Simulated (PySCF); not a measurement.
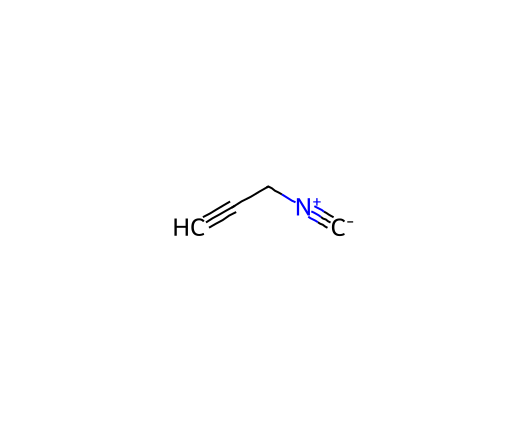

Simulated data, not a measurement (program: PySCF).

Skeletal drawing of a molecule.

> Write the SMILES.

[C-]#[N+]CC#C

> What is the molecular formula?

C4H3N.

> An optimisation with PBE0-D3(BJ)/def2-SVP gave a structure of which point group?

Cs.

The PBE0-D3(BJ)/def2-SVP geometry optimisation behind this (8 atoms in its input) took 12 s of wall time on one thread (processor not recorded).
